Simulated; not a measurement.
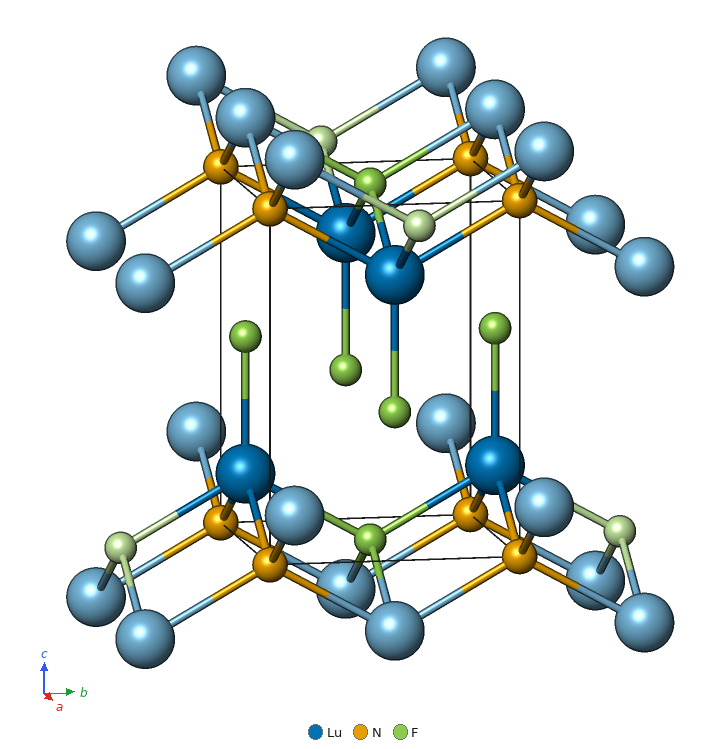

The figure gives a ball-and-stick picture of the atoms, viewed slightly off an axis. Thin lines show the conventional unit cell, with boundary atoms drawn in all their periodic places. The bonded neighbours beyond the faces are included, in fainter colours. Cell: a = 3.91 Å, b = 3.91 Å, c = 5.55 Å, α = 90.00°, β = 90.00°, γ = 90.00°.

Starting structure: a structure type filled with these elements by a generator (whether the compound takes this form wasn't checked). Earlier steps of the study may have refined or changed the cell and positions. An electronic-structure calculation with the program was run on it.

### What is this?

Composition: Lu$_{2}$NF$_{3}$. It belongs to space group P-4m2 (No. 115) and has a primitive tetragonal lattice. Content of the cell: 2 Lu, 1 N, 3 F (Z = 1). Lu bonds to three F and two N (about 2.1 to 2.2 Å to F, 2.2 Å to N). N is coordinated by four Lu in a distorted tetrahedral arrangement at about 2.2 Å. F takes two kinds of site: 1b with four Lu in a distorted tetrahedral arrangement at about 2.2 Å; 2g with one Lu at about 2.1 Å. The bonds build Lu2NF3 layers parallel to (001).

Electronic-structure method: unnamed code, DFT PBE, scalar-relativistic, plane waves, PAW. Parameters: a basis cut at 420 eV, k-mesh 8×8×6, Gaussian smearing of 0.02 eV, no spin polarisation.

### Predict the gap.

A semiconductor at this level, with a gap of 1.56 eV, indirect.

### List the Bader charges.

Lu +2.12 e; N -1.77 e; F -0.83 e.

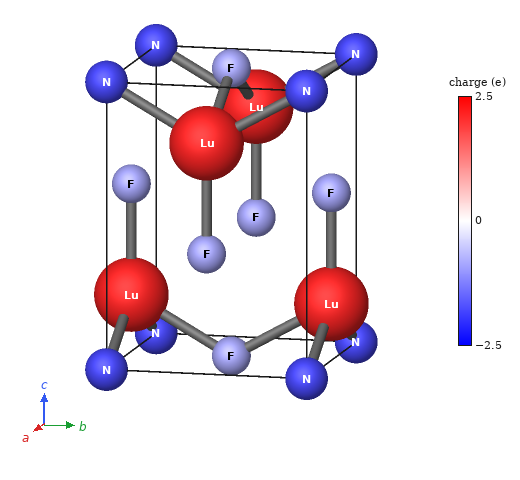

The atoms coloured by those charges. The run's cell of 6 atoms is drawn.

### Is this the optimised geometry for these settings?

Yes. The largest force is 0.01 eV/Å. The pressure is 0.0 GPa, close to zero.

Run time: the PBE single point behind this (6 atoms in its input) took 3.1 min of wall time on one thread of Arm Neoverse V2, with a peak memory of 0.62 GiB. Command: `dft run input.yaml --threads 1 --pin off --max-ram 2560MiB --backend cpu --events-out ev --progress --plain --runs-dir out`. The host was shared, so the time is rough. The program was a development build.
